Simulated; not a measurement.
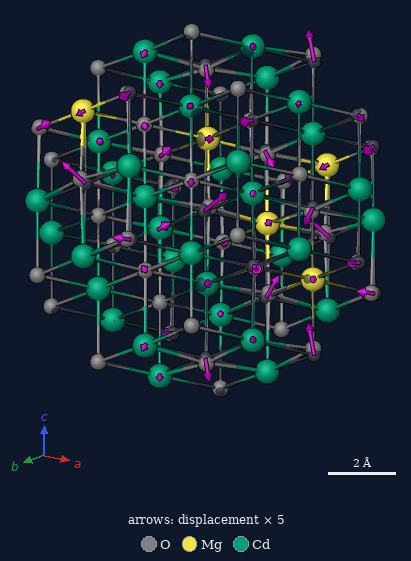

A relaxation of a crystal of O32Mg4Cd28 (a generated structure, set up in P1). The starting structure is drawn faded, the final one solid; purple arrows show the displacements (the part carried along by the change of the cell is left out), 5 times their true length.

Style: ball-and-stick. Shown: the atoms within 5.8 Å of the atom that moves most (axes of the cell of the calculation (origin shifted)), from a free direction.

The calculation used an electronic-structure code, DFT, PBEsol, PAW, plane waves. Settings: plane-wave cutoff 420 eV; k-point mesh 1 × 1 × 1; mesh shifted by (0.25, 0.25, 0.25); no spin polarisation; cell relaxed at fixed shape; force threshold 0.03 eV/Å; at most 80 steps.

### Atoms of which element are displaced furthest, and by how much?

Oxygen: up to 0.22 Å, against 0.11 Å for cadmium.

### What did the optimiser do to the structure, and how much energy did it gain?

The atom that moves furthest relative to the cell is an O atom (0.22 Å roughly along [1 0 1]). By element the largest moves are O 0.22 Å, Cd 0.11 Å, Mg 0.07 Å. The volume changes by +0.7 %, with a = b = c 9.267 → 9.287 Å (+0.2 %). Some distances before and after: Cd–O 2.278 → 2.500 Å, Mg–O 2.387 → 2.191 Å, Cd–O 2.256 → 2.451 Å, Mg–O 2.369 → 2.182 Å. Bond angles that change, for instance: Cd–O–Cd 178.6° → 171.3°, Cd–O–Cd 178.8° → 171.8°, O–Mg–O 92.1° → 85.9°. The space group stays P1 (No. 1). Over 4 geometry steps the energy falls by 1.591 eV per cell of the calculation. Largest force component: 1.1 eV/Å at the start, 0.017 eV/Å at the end. The pressure goes from 2.15 to 0.05 GPa. The run took 110 s on 7 threads of Arm Neoverse-V2, peak memory 2.3 GiB.
